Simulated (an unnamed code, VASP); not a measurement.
## Ge6H (H-terminated Ge(111)): VASP beside the unnamed code

Wanted: the spread between two codes on one cell, functional and k mesh. The structure shown is the end of the VASP relaxation below.

Method: plane waves, with VASP 6.6.1 beside it; single point at PBE and band structure at PBE, in the unnamed code.

## Step 1: Set-up

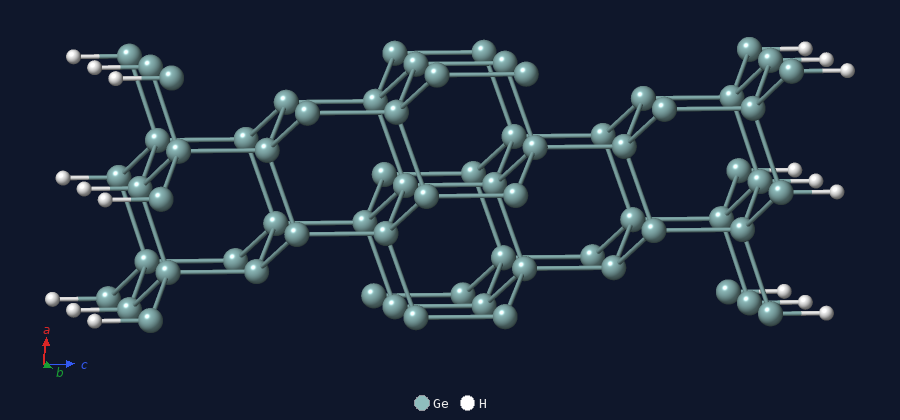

The starting structure, seen from the side, with the c axis across the page (germanium teal, hydrogen white). 2×2×1 cells are drawn. Some periodic images of atoms are drawn too.

The cell holds 14 atoms: 12 Ge and 2 H. Its edges and angles: a = 4.093 Å, b = 4.093 Å, c = 36.667 Å, α = 90.0°, β = 90.0°, γ = 60.0°. It derives from Ge. As first built, before any earlier steps moved the atoms: 12 layers of Ge at this functional's lattice, H on top and H below. Vacuum lies along c.

## Step 2: VASP: relaxation, PBE

This run makes the geometry at which the two programs are then compared.

Lines of VASP's logs that name or quote its potential files are left out.

File INCAR:

```
SYSTEM = Ge6H
PREC = Normal
ENCUT = 320
EDIFF = 1E-05
NELM = 120
ISMEAR = 0
SIGMA = 0.03
LREAL = Auto
ALGO = Fast
GGA = PE
NBANDS = 39
LORBIT = 11
LWAVE = .FALSE.
LCHARG = .FALSE.
KPAR = 4
IBRION = 2
NSW = 60
ISIF = 2
EDIFFG = -0.03
POTIM = 0.4
MAXMIX = 40
IDIPOL = 3
LDIPOL = .TRUE.
DIPOL = 0.5 0.5 0.5
```

File POSCAR:

```
Ge6H
1.0
    4.0934265369      0.0000000000      0.0000000000
    2.0467132684      3.5450113694      0.0000000000
    0.0000000000      0.0000000000     36.6669110510
Ge H
12 2
Direct
    0.0000000000      0.0000000000      0.2607255300
    0.3333333300      0.3333333300      0.2835135800
    0.3333333300      0.3333333300      0.3518777100
    0.6666666700      0.6666666700      0.3746657600
    0.6666666700      0.6666666700      0.4430298900
    0.0000000000      0.0000000000      0.4658179300
    0.0000000000      0.0000000000      0.5341820700
    0.3333333300      0.3333333300      0.5569701100
    0.3333333300      0.3333333300      0.6253342400
    0.6666666700      0.6666666700      0.6481222900
    0.6666666700      0.6666666700      0.7164864200
    0.0000000000      0.0000000000      0.7392744700
    0.0000000000      0.0000000000      0.2181803600
    0.0000000000      0.0000000000      0.7818196400
```

File KPOINTS:

```
Automatic mesh
0
Gamma
9 9 1
0 0 0
```

Potentials, in the order of the species: Ge and H (PBE family, release 64).

Started as:

```sh
$ mpirun -np 4 vasp_std
```

Numbers of over 12 decimals in the logs are rounded to 6 here.

What it wrote:

```text
[banner, memory and clock lines left out]
running    4 mpi-ranks, on    1 nodes
 distrk:  each k-point on    1 cores,    4 groups
 distr:  one band on    1 cores,    1 groups

 POSCAR found type information on POSCAR GeH
 POSCAR found :  2 types and      14 ions
 LDA part: xc-table for (Slater+PW92), standard interpolation
 POSCAR, INCAR and KPOINTS ok, starting setup
 FFT: planning ... GRIDC
 FFT: planning ... GRID_SOFT
 FFT: planning ... GRID
 WAVECAR not read
 entering main loop
       N       E                     dE             d eps       ncg     rms          rms(c)
DAV:   1     0.190083234020E+03    0.19008E+03   -0.12784E+04   936   0.658E+02
DAV:   2    -0.398853547260E+02   -0.22997E+03   -0.22049E+03  1328   0.141E+02
DAV:   3    -0.603872807729E+02   -0.20502E+02   -0.20207E+02  1177   0.451E+01
DAV:   4    -0.609502214013E+02   -0.56294E+00   -0.56031E+00  1249   0.819E+00
DAV:   5    -0.609644177378E+02   -0.14196E-01   -0.14183E-01  1228   0.121E+00    0.799E+00
RMM:   6    -0.603435351755E+02    0.62088E+00   -0.31125E-01   936   0.170E+00    0.475E+00
RMM:   7    -0.600642964526E+02    0.27924E+00   -0.75642E-01   948   0.285E+00    0.589E-01
RMM:   8    -0.600605709395E+02    0.37255E-02   -0.52066E-02   953   0.946E-01    0.308E-01
RMM:   9    -0.600599744059E+02    0.59653E-03   -0.23828E-02   968   0.483E-01    0.119E-01
RMM:  10    -0.600599538952E+02    0.20511E-04   -0.34643E-03  1003   0.192E-01    0.716E-02
RMM:  11    -0.600595058468E+02    0.44805E-03   -0.20086E-03   940   0.133E-01    0.304E-02
RMM:  12    -0.600597897008E+02   -0.28385E-03   -0.56023E-04   977   0.609E-02    0.205E-02
RMM:  13    -0.600601910532E+02   -0.40135E-03   -0.16322E-04   886   0.380E-02    0.119E-02
RMM:  14    -0.600605671897E+02   -0.37614E-03   -0.89659E-05   795   0.248E-02    0.504E-03
RMM:  15    -0.600607224161E+02   -0.15523E-03   -0.40159E-05   739   0.140E-02    0.310E-03
RMM:  16    -0.600608131771E+02   -0.90761E-04   -0.11082E-05   659   0.835E-03    0.143E-03
RMM:  17    -0.600608361834E+02   -0.23006E-04   -0.34077E-06   518   0.441E-03    0.941E-04
RMM:  18    -0.600608475412E+02   -0.11358E-04   -0.11478E-06   441   0.324E-03    0.470E-04
RMM:  19    -0.600608554061E+02   -0.78649E-05   -0.25847E-07   359   0.266E-03
   1 F= -.60060855E+02 E0= -.60060671E+02  d E =-.600609E+02
[... from here on, the cycles between the ionic steps are left out ...]
   2 F= -.60071033E+02 E0= -.60070835E+02  d E =-.101781E-01
   3 F= -.60071153E+02 E0= -.60070959E+02  d E =-.102979E-01
   4 F= -.60073222E+02 E0= -.60073023E+02  d E =-.206858E-02
   5 F= -.60076197E+02 E0= -.60075971E+02  d E =-.504367E-02
   6 F= -.60076247E+02 E0= -.60076016E+02  d E =-.509350E-02
   7 F= -.60077131E+02 E0= -.60076937E+02  d E =-.884572E-03
   8 F= -.60077231E+02 E0= -.60077052E+02  d E =-.983816E-03
   9 F= -.60077838E+02 E0= -.60077653E+02  d E =-.607341E-03
  10 F= -.60077860E+02 E0= -.60077674E+02  d E =-.629694E-03
 curvature:  -1.68 expect dE=-0.292E-03 dE for cont linesearch -0.181E-06
 trial: gam= 0.11073 g(F)=  0.174E-03 g(S)=  0.000E+00 ort = 0.103E-04 (trialstep = 0.183E+01)
 search vector abs. value=  0.188E-03
 bond charge predicted
       N       E                     dE             d eps       ncg     rms          rms(c)
DAV:   1    -0.600779240848E+02   -0.66618E-04   -0.61943E-03   985   0.281E-01    0.263E-02
RMM:   2    -0.600779608132E+02   -0.36728E-04   -0.45188E-04   937   0.744E-02    0.241E-02
RMM:   3    -0.600779778444E+02   -0.17031E-04   -0.58242E-05   773   0.269E-02    0.209E-02
RMM:   4    -0.600779708198E+02    0.70247E-05   -0.17465E-05   632   0.132E-02
  11 F= -.60077971E+02 E0= -.60077769E+02  d E =-.110499E-03
 trial-energy change:   -0.000110  1 .order   -0.000107   -0.000319    0.000106
 step:   1.3725(harm=  1.3725)  dis= 0.00160  next Energy=   -60.077980 (dE=-0.120E-03)
 reached required accuracy - stopping structural energy minimisation
```

Parts of OUTCAR (step 2):

```text
ion  position               nearest neighbor table
   1  0.000  0.000  0.261-  13 1.56   2 2.51   2 2.51   2 2.51
   2  0.333  0.333  0.284-   3 2.51   1 2.51   1 2.51   1 2.51
   3  0.333  0.333  0.352-   2 2.51   4 2.51   4 2.51   4 2.51
   4  0.667  0.667  0.375-   5 2.51   3 2.51   3 2.51   3 2.51
   5  0.667  0.667  0.443-   4 2.51   6 2.51   6 2.51   6 2.51
   6  0.000  0.000  0.466-   5 2.51   5 2.51   5 2.51   7 2.51
   7  0.000  0.000  0.534-   8 2.51   8 2.51   8 2.51   6 2.51
   8  0.333  0.333  0.557-   9 2.51   7 2.51   7 2.51   7 2.51
   9  0.333  0.333  0.625-   8 2.51  10 2.51  10 2.51  10 2.51
  10  0.667  0.667  0.648-  11 2.51   9 2.51   9 2.51   9 2.51
  11  0.667  0.667  0.716-  10 2.51  12 2.51  12 2.51  12 2.51
  12  0.000  0.000  0.739-  14 1.56  11 2.51  11 2.51  11 2.51
  13  0.000  0.000  0.218-   1 1.56
  14  0.000  0.000  0.782-  12 1.56

  LATTYP: Found a hexagonal cell.
 ALAT       =     4.0934265368
 C/A-ratio  =     8.9575104674

 Subroutine GETGRP returns: Found 12 space group operations
 (whereof 12 operations were pure point group operations)

The static configuration has the point symmetry D_3d.

 Found     12 irreducible k-points:

   k-points           NKPTS =     12   k-points in BZ     NKDIM =     12   number of bands    NBANDS=     39

   dimension x,y,z NGX =    18 NGY =   18 NGZ =  160
   dimension x,y,z NGXF=    36 NGYF=   36 NGZF=  320

   ENCUT  =  320.0 eV  23.52 Ry    4.85 a.u.   5.97  5.97 53.48*2*pi/ulx,y,z

   NELECT =      50.0000    total number of electrons

 k-points in reciprocal lattice and weights: Automatic mesh
   0.00000000  0.00000000  0.00000000       0.012
   0.11111111  0.00000000  0.00000000       0.074
   0.22222222  0.00000000  0.00000000       0.074
   0.33333333  0.00000000  0.00000000       0.074
   0.44444444  0.00000000  0.00000000       0.074
   0.22222222  0.11111111  0.00000000       0.074
   0.33333333  0.11111111  0.00000000       0.148
   0.44444444  0.11111111  0.00000000       0.148
  -0.44444444  0.11111111  0.00000000       0.074
   0.44444444  0.22222222  0.00000000       0.074
  -0.44444444  0.22222222  0.00000000       0.148
  -0.33333333  0.33333333  0.00000000       0.025

 dipolmoment           0.000000      0.000000     -0.000000 electrons x Angstroem

 average (electrostatic) potential at core
       1 -36.7939       2 -36.8400       3 -36.8573       4 -36.8656       5 -36.8522
       6 -36.8546       7 -36.8546       8 -36.8522       9 -36.8656      10 -36.8573
      11 -36.8400      12 -36.7939      13 -37.1063      14 -37.1063

 E-fermi :  -0.1860

 k-point     1 :       0.0000    0.0000    0.0000
  band No.  band energies     occupation
    ...
     22      -0.4621      2.00000
     23      -0.4621      2.00000
     24      -0.2092      1.72603
     25      -0.2092      1.72602
     26      -0.1733      0.54794
     27      -0.0905      0.00001
     28       0.0130      0.00000
     29       0.1922      0.00000
     30       0.4413      0.00000
     31       0.5013      0.00000
    ...

 k-point     2 :       0.1111    0.0000    0.0000
  band No.  band energies     occupation
    ...
     21      -1.2946      2.00000
     22      -0.9863      2.00000
     23      -0.7757      2.00000
     24      -0.6693      2.00000
     25      -0.4075      2.00000
     26       0.8654      0.00000
     27       0.9687      0.00000
     28       1.0514      0.00000
     29       1.2016      0.00000
     30       1.3208      0.00000
    ...

 k-point     3 :       0.2222    0.0000    0.0000
  band No.  band energies     occupation
    ...
     21      -1.7917      2.00000
     22      -1.4624      2.00000
     23      -1.1562      2.00000
     24      -1.1252      2.00000
     25      -0.8523      2.00000
     26       0.7499      0.00000
     27       1.2026      0.00000
     28       1.3732      0.00000
     29       1.4106      0.00000
     30       1.4532      0.00000
    ...

  Total       -0.8975265     -0.8975265     -1.3179505      0.0000000      0.0000000     -0.0000000
  in kB       -2.7025822     -2.7025822     -3.9685396      0.0000000      0.0000000     -0.0000000
  external PRESSURE =      -3.1245680 kB  Pullay stress =       0.0000000 kB

  energy-cutoff  :      320.00
  volume of cell :      532.08
      direct lattice vectors                 reciprocal lattice vectors
     4.093426537  0.000000000  0.000000000     0.244294112 -0.141043271  0.000000000
     2.046713268  3.545011369  0.000000000     0.000000000  0.282086542  0.000000000
     0.000000000  0.000000000 36.666911051     0.000000000  0.000000000  0.027272546

 POSITION                                       TOTAL-FORCE (eV/Angst)
 -----------------------------------------------------------------------------------
      4.09343      0.00000      9.59591         0.000000     -0.000000     -0.016866
      2.04671      1.18167     10.38709        -0.000000      0.000000      0.006958
      2.04671      1.18167     12.88323         0.000000     -0.000000      0.011202
      4.09343      2.36334     13.71987        -0.000000      0.000000     -0.001465
      4.09343      2.36334     16.23020        -0.000000     -0.000000      0.012269
      0.00000      0.00000     17.07686        -0.000000      0.000000     -0.003167
      0.00000      0.00000     19.59005        -0.000000     -0.000000      0.003167
      2.04671      1.18167     20.43671        -0.000000     -0.000000     -0.012269
      2.04671      1.18167     22.94704        -0.000000     -0.000000      0.001465
      4.09343      2.36334     23.78368        -0.000000      0.000000     -0.011202
      4.09343      2.36334     26.27982        -0.000000     -0.000000     -0.006958
      0.00000      0.00000     27.07100         0.000000      0.000000      0.016866
      0.00000      0.00000      8.02112        -0.000000      0.000000      0.027847
      0.00000      0.00000     28.64579        -0.000000     -0.000000     -0.027847
 -----------------------------------------------------------------------------------
    total drift:                                0.000000     -0.000000     -0.000000

  FREE ENERGIE OF THE ION-ELECTRON SYSTEM (eV)
  ---------------------------------------------------
  free  energy   TOTEN  =       -60.0779708198 eV

  energy  without entropy=      -60.0775666290  energy(sigma->0) =      -60.07776872

 reached required accuracy - stopping structural energy minimisation

 vacuum level on the upper side and lower side of the slab         4.103         4.103

 total charge
# of ion       s       p       d       tot
------------------------------------------
    1        1.112   1.271   0.066   2.448
    2        1.125   1.221   0.053   2.399
    3        1.132   1.202   0.053   2.387
    4        1.135   1.194   0.053   2.382
    5        1.136   1.191   0.052   2.379
    6        1.137   1.189   0.052   2.378
    7        1.137   1.189   0.052   2.378
    8        1.136   1.191   0.052   2.379
    9        1.135   1.194   0.053   2.382
   10        1.132   1.202   0.053   2.387
   11        1.125   1.221   0.053   2.399
   12        1.112   1.271   0.066   2.448
   13        0.529   0.010   0.000   0.539
   14        0.529   0.010   0.000   0.539
--------------------------------------------------
tot         14.611  14.555   0.657  29.823

[... 3 further parts left out ...]
```

CONTCAR:

```
Ge6H
   1.00000000000000
     4.0934265369000000    0.0000000000000000    0.0000000000000000
     2.0467132684000000    3.5450113694000001    0.0000000000000000
     0.0000000000000000    0.0000000000000000   36.6669110509999996
  Ge              H
    12     2
Direct
     1.0000000000000000    0.0000000000000000    0.2617049720370374
     0.3333333300000021    0.3333333300000021    0.2832822904219595
     0.3333333300000021    0.3333333300000021    0.3513585218619392
     0.6666666699999979    0.6666666699999979    0.3741757417433828
     0.6666666699999979    0.6666666699999979    0.4426390032430632
     0.0000000000000000    0.0000000000000000    0.4657294368030033
     0.0000000000000000    0.0000000000000000    0.5342705631969967
     0.3333333300000021    0.3333333300000021    0.5573609967569370
     0.3333333300000021    0.3333333300000021    0.6258242582566171
     0.6666666699999979    0.6666666699999979    0.6486414781380607
     0.6666666699999979    0.6666666699999979    0.7167177095780407
     0.0000000000000000    0.0000000000000000    0.7382950279629625
     0.0000000000000000    0.0000000000000000    0.2187564406173915
     0.0000000000000000    0.0000000000000000    0.7812435593826084
```

(Part 1 of 3 ends here.)

[Lines on the potential files, build, host, timing and source positions are cut from VASP's logs without a mark.]

[Logs are printed without paths, hosts, clocks, repeated set-up lines and the standing remarks that a program may print on its own settings, such as how far it seeks lower states.]

[Hosts, paths, dates, database ids (printed as entryN), source tags and the programs' standing remarks are cut or masked in the printed files.]
